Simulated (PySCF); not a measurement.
# Run report: C₄H₂FO₂ (charge −1), NMR shielding calculation

The run: NMR shielding calculation of C₄H₂FO₂, charge −1. Method and program: GIAO PBE0/pcSseg-1 NMR shielding, non-relativistic, gas phase (PySCF 2.14.0).

The geometry comes from this level: GFN2-xTB. Figures and captions count atoms from 1; the log counts them from 0 in places.

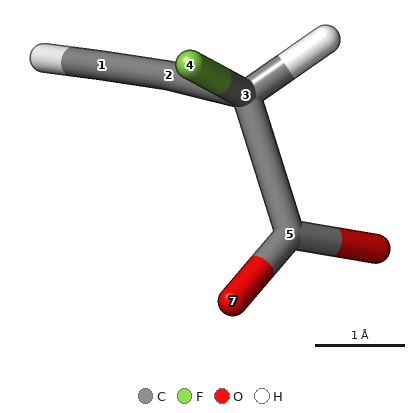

Fig. 1: The structure as given in the input (stick view, seen at a tilt; atoms are numbered from 1 in the order of the input).

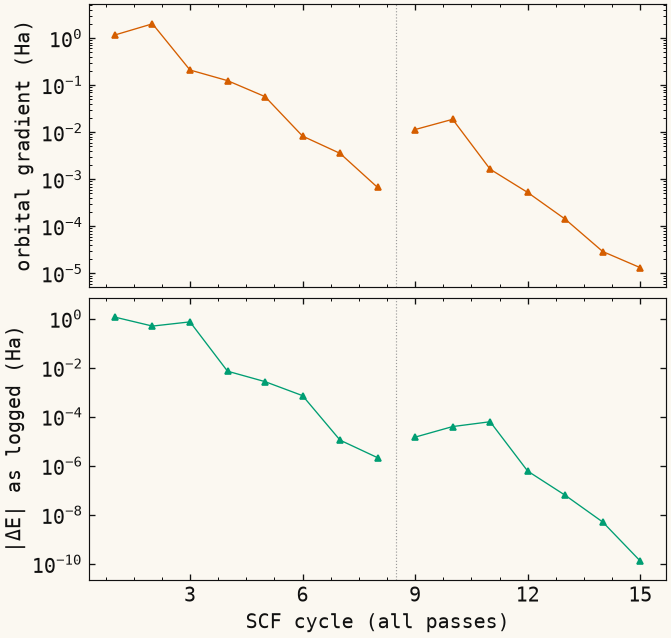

Fig. 2: Convergence of the self-consistent field: orbital gradient and size of the energy change against the SCF cycle. The dotted line marks the change from a coarse to the final integration grid. The first 8 cycles use a coarse grid, the final grid takes over at cycle 9, and the field converges after 15 cycles in all.

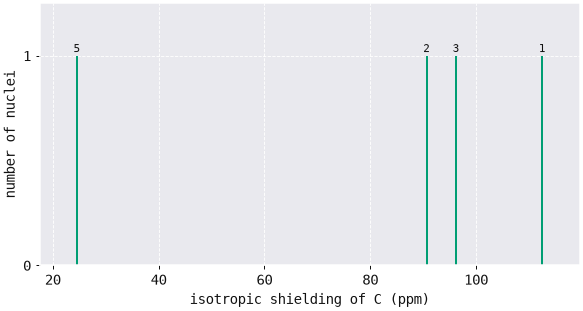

Fig. 3: Isotropic shieldings of the carbon nuclei in this fixed geometry, labelled by atom number; shielding grows to the right, so chemical shift grows to the left. The least shielded is C5 (24.6 ppm), the most shielded C1 (112.5 ppm).

The input and output of the run follow.

**Input file**
```
{"job": {"kind": "nmr", "xc": "PBE0", "basis": "pcSseg-1"}, "charge": -1, "multiplicity": 1}
C      1.820252    -0.328033     1.269439
C      0.862208     0.161173     0.734665
C     -0.281160     0.676045     0.043363
F      0.113725     1.481780    -1.030831
C     -1.223592    -0.590739    -0.446289
O     -1.985180    -0.957820     0.443768
O     -1.036482    -0.971904    -1.590213
H      2.639948    -0.773881     1.749366
H     -0.896156     1.309373     0.694942
```

The first line tells a small driver script what to run in PySCF; the rest is the geometry in Å.

Launch command:
```bash
OMP_NUM_THREADS=1 python <driver script> task.json out
```

**Log**
```
coarse grid: 8848 points
cycle   1  E = -403.1079808279  dE =  1.141e+00  |g| = 1.163e+00  |ddm| = 3.001e+00
cycle   2  E = -402.6146451203  dE =  4.933e-01  |g| = 2.007e+00  |ddm| = 2.720e+00
cycle   3  E = -403.3469095647  dE = -7.323e-01  |g| = 2.092e-01  |ddm| = 2.007e+00
cycle   4  E = -403.3540474174  dE = -7.138e-03  |g| = 1.245e-01  |ddm| = 2.784e-01
cycle   5  E = -403.3567223563  dE = -2.675e-03  |g| = 5.695e-02  |ddm| = 1.093e-01
cycle   6  E = -403.3574400030  dE = -7.176e-04  |g| = 8.252e-03  |ddm| = 4.324e-02
cycle   7  E = -403.3574509826  dE = -1.098e-05  |g| = 3.541e-03  |ddm| = 1.045e-02
cycle   8  E = -403.3574530951  dE = -2.113e-06  |g| = 6.690e-04  |ddm| = 3.358e-03
final grid: 89600 points
cycle   9  E = -403.4284199815  dE = -1.458e-05  |g| = 1.137e-02  |ddm| = 3.036e-02
cycle  10  E = -403.4283806438  dE =  3.934e-05  |g| = 1.876e-02  |ddm| = 2.269e-02
cycle  11  E = -403.4284425796  dE = -6.194e-05  |g| = 1.632e-03  |ddm| = 1.384e-02
cycle  12  E = -403.4284431812  dE = -6.016e-07  |g| = 5.234e-04  |ddm| = 1.441e-03
cycle  13  E = -403.4284432432  dE = -6.206e-08  |g| = 1.418e-04  |ddm| = 4.621e-04
cycle  14  E = -403.4284432483  dE = -5.038e-09  |g| = 2.910e-05  |ddm| = 1.608e-04
cycle  15  E = -403.4284432484  dE = -1.295e-10  |g| = 1.322e-05  |ddm| = 2.891e-05
converged SCF energy = -403.4284432484

GIAO shielding tensors (ppm)
atom      isotropic    diamagn.    paramagn.     s11        s22        s33       span
  0 C      112.512     257.300    -144.788     46.100     67.549    223.887    177.787
  1 C       90.664     263.742    -173.078    -13.541     -6.963    292.496    306.038
  2 C       96.230     241.213    -144.983     56.203     86.324    146.164     89.961
  3 F      383.312     473.750     -90.438    353.817    381.029    415.089     61.272
  4 C       24.569     245.782    -221.213    -73.110     40.102    106.714    179.823
  5 O       12.712     405.871    -393.159   -156.909     -9.006    204.050    360.959
  6 O       17.168     403.937    -386.769   -159.726    -26.012    237.240    396.966
  7 H       30.038      34.438      -4.400     25.809     25.993     38.311     12.502
  8 H       26.827      28.749      -1.923     23.530     27.475     29.475      5.944
```

**Summary**

- outcome: converged
- total energy: −403.428443 hartree
- HOMO: −1.58 eV
- LUMO: 4.42 eV
- isotropic shielding, C: 24.6 to 112.5 ppm
- isotropic shielding, F: 383.3 ppm
- isotropic shielding, O: 12.7 to 17.2 ppm
- isotropic shielding, H: 26.8 to 30.0 ppm
- hardware: 1 CPU thread, shared host
- wall time: 22 s
- peak memory: 0.6 GiB

Hardware used: one thread of Arm Neoverse V1. The machine was shared with other jobs.
